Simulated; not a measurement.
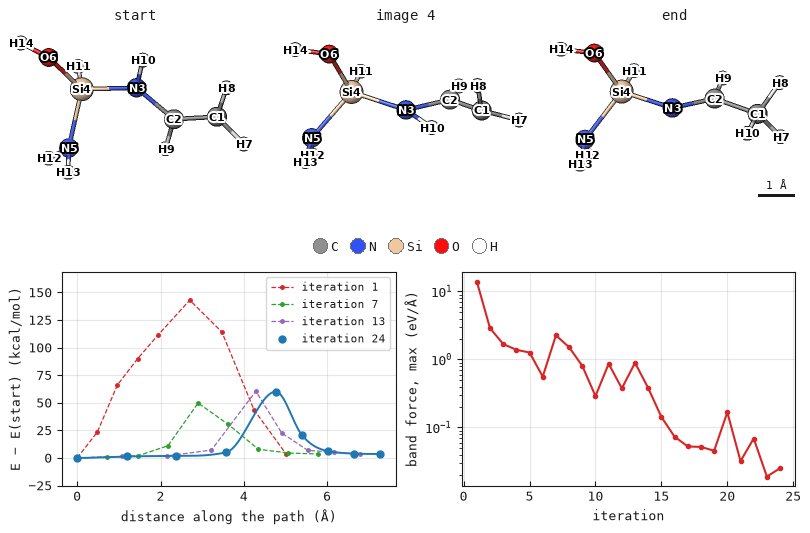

A nudged-elastic-band calculation for C₂H₈N₂OSi. Images are numbered from 0 (start) to 8 (end). The plot follows the band through its iterations. The picture is a ball-and-stick view, seen at a tilt.

Level of theory: RKS PBE-D4/def2-SVP. Set-up: 7 movable images; climbing image; force threshold 0.03 eV/Å; iteration limit 60; starting path through a guess of the saddle point.

How did the profile develop, and is the result final?

Answer. The result is final at these settings. The band converged in 24 iterations. The largest component of the band force went from 14 to 0.025 eV/Å. The climbing image converged on the top of the path. Its vibrational analysis gives one imaginary mode (1924i cm⁻¹), as a transition state must have. The first iteration put the highest image at 143.0 kcal/mol. The energy climbs by 60.1 kcal/mol to image 4 and then falls by 56.5 kcal/mol, so the end point sits at +3.6 kcal/mol.

Cost: 7.5 min on 2 threads of Arm Neoverse V1, on a shared host, peak memory 0.17 GiB.
